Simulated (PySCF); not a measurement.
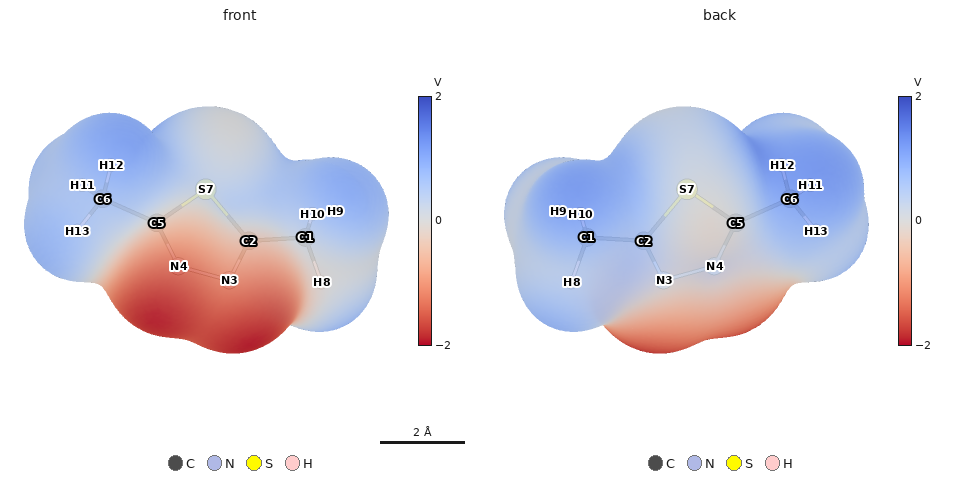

Figure. C₄H₆N₂S. The molecular electrostatic potential painted on the density surface at 0.002 e/bohr³, seen from the front and from behind; the colour scale runs from red (negative) to blue (positive).

Geometry: GFN2-xTB, normal-mode sample at 300 K.

These are results of CAM-B3LYP/def2-SVPD, SCF density, gas phase in PySCF, not measurements.

```xyz
13

C     2.5313    0.2791   -0.0617
C     1.1441   -0.0998   -0.0363
N     0.7200   -1.2715    0.1897
N    -0.6163   -1.2389    0.3701
C    -1.1973   -0.1472    0.0659
C    -2.6257    0.1532    0.1576
S     0.0074    1.0906   -0.3480
H     3.1297   -0.6587   -0.3722
H     2.8713    0.6146    1.2330
H     2.8222    1.1925   -0.8489
H    -2.9473    0.7168   -0.7422
H    -2.7595    0.6740    1.1760
H    -3.1926   -0.8262    0.3006
```

Which sites attract a positive test charge, and which a negative one?

Answer. A positive charge is drawn to the negative regions and a negative charge to the positive ones. The most negative region (about −1.9 V) lies over N3 and N4, the most positive (about +1.2 V) over C6, S7 and H11.

Cost: the TDDFT CAM-B3LYP/def2-SVPD run behind this (13 atoms in its input) took 33 s of wall time on one thread of Arm Neoverse V2, with a peak memory of 0.9 GiB. The host was shared with other jobs, which can slow a run.
